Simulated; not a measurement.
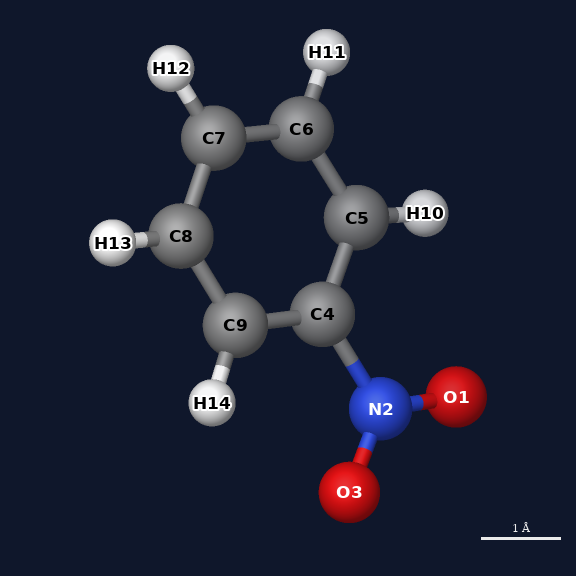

The computed structure is the end point of a PBE0-D4/def2-TZVP optimisation.

List the bonds and their lengths.

```csv
bond,length (Å),order
O1–N2,1.212,delocalised
N2–O3,1.212,delocalised
N2–C4,1.467,single
C4–C5,1.384,aromatic
C4–C9,1.384,aromatic
C5–C6,1.384,aromatic
C5–H10,1.081,single
C6–C7,1.388,aromatic
C6–H11,1.083,single
C7–C8,1.388,aromatic
C7–H12,1.084,single
C8–C9,1.384,aromatic
C8–H13,1.083,single
C9–H14,1.081,single
```

The PBE0-D4/def2-TZVP relaxation behind this (14 atoms in its input) took 23 s of wall time on one NVIDIA H100 GPU, with 2 threads of AMD EPYC 7R13. The host and GPU were shared, and the program was a development build.
